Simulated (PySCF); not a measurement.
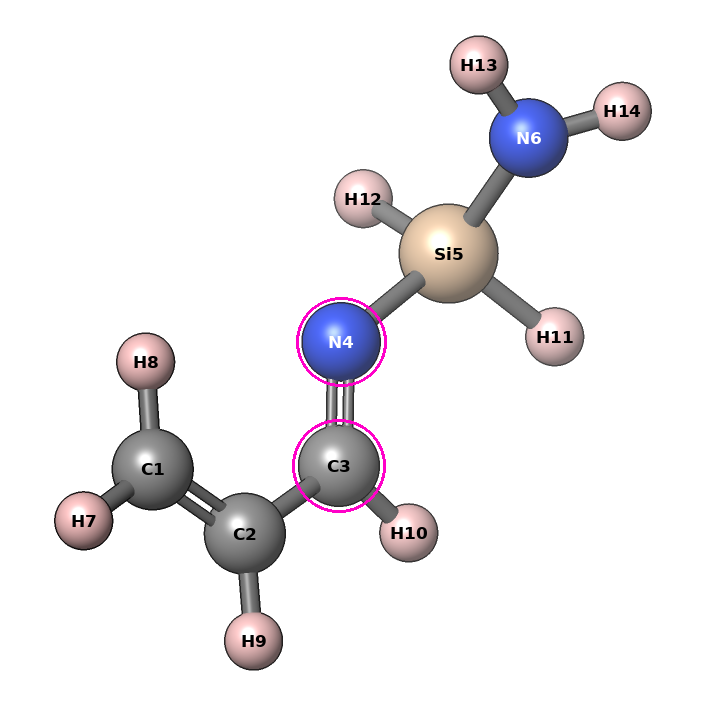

Depth is shown by fading: the farther an atom, the more it takes the colour of the background. Circles mark the stereogenic atoms. Computed geometry: PBE0-D3(BJ)/def2-SVP optimisation. No frequency run is at hand to confirm it as a minimum.

**What are the Cahn–Ingold–Prelog descriptors?**

C3=N4: E.

Timing: the PBE0-D3(BJ)/def2-SVP geometry optimisation behind this (14 atoms in its input) took 91 s on one thread of Arm Neoverse V1, with a peak memory of 0.53 GiB. The host was shared with other jobs, which can slow a run.
